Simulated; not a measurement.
# Phonon sideband, S = 6.1

A model of a colour centre with displaced harmonic modes; the modes are chosen for illustration and stand for no material. The left panel shows two vibrations and how strongly an electronic transition excites each, the right one the spectrum that follows at 77 K. The transition without any vibration lies at 3.761 eV (dashed).

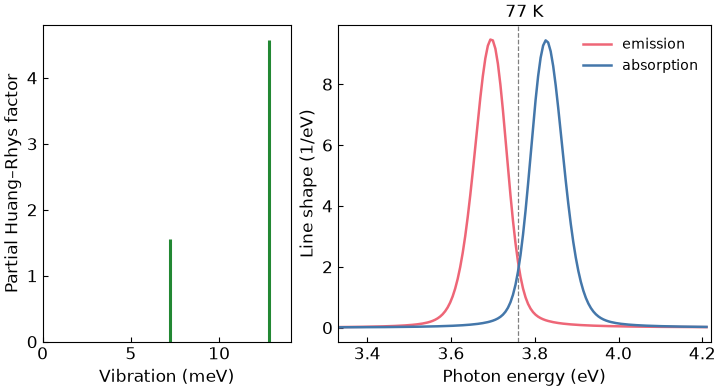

The Huang–Rhys factors add up to 6.13, the mean number of quanta that the transition leaves behind at low temperature. The mode at 12.8 meV carries the largest part of the relaxation energy, which is 0.07 eV in all. At absolute zero the zero-phonon line has a share exp(−6.13) = 0.0022 of the line shape, before the factor of the photon energy that emission and absorption add, so the spectrum is all sideband. Emission peaks at 3.694 eV and absorption at 3.826 eV, on either side of the zero-phonon line.

Unless a measurement is named, the values are calculated.

The run (sum-sidebands (post-processing)) took 0.13 s on 1 thread of Arm Neoverse N1, shared host.
